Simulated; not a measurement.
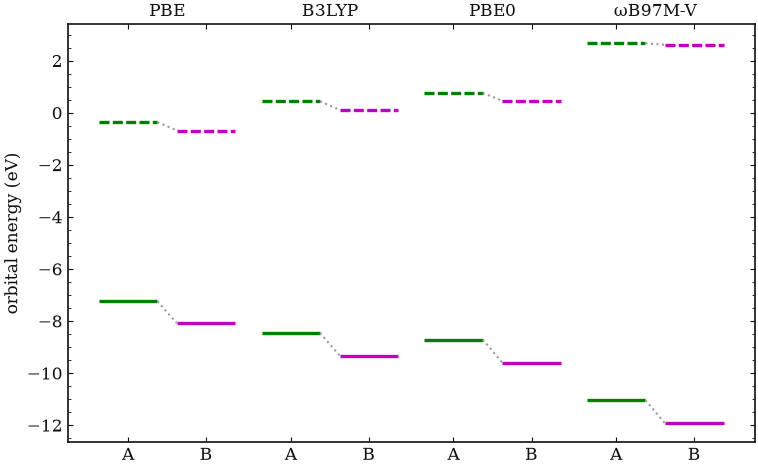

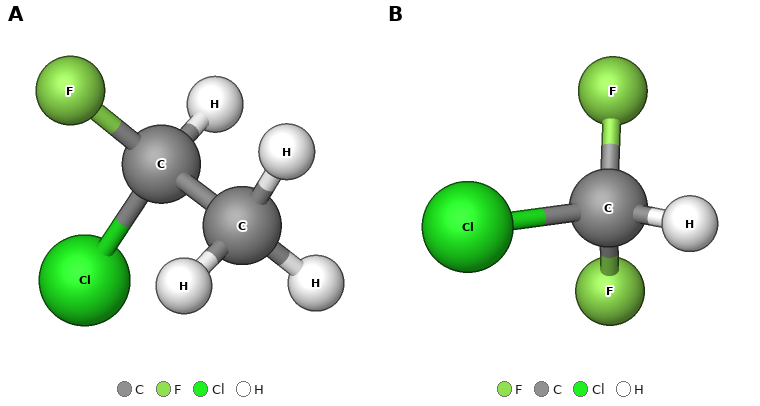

One change: A, C₂H₄ClF (SMILES C[C@H](F)Cl), becomes B, CHClF₂ (SMILES FC(F)Cl). CH₃ on C is replaced by F. HOMO (solid) and LUMO (dashed) computed in def2-TZVPP at PBE0-D4/def2-TZVP geometries, both minima by their frequencies, gas phase. Empty levels above zero depend strongly on the basis.

What does the change do to HOMO and LUMO?

PBE: the HOMO falls by 0.84 eV, the LUMO falls by 0.32 eV, and the separation goes from 6.88 to 7.40 eV. B3LYP: the HOMO falls by 0.87 eV, the LUMO falls by 0.33 eV, and the separation goes from 8.90 to 9.44 eV. PBE0: the HOMO falls by 0.89 eV, the LUMO falls by 0.30 eV, and the separation goes from 9.47 to 10.06 eV. ωB97M-V: the HOMO falls by 0.89 eV, the LUMO falls by 0.06 eV, and the separation goes from 13.70 to 14.54 eV.

Do the functionals agree on the effect?

They agree on the direction for both levels; the HOMO shift lies between −0.89 and −0.84 eV and the LUMO shift between −0.33 and −0.06 eV, while the separations themselves differ by up to 7.1 eV between functionals.
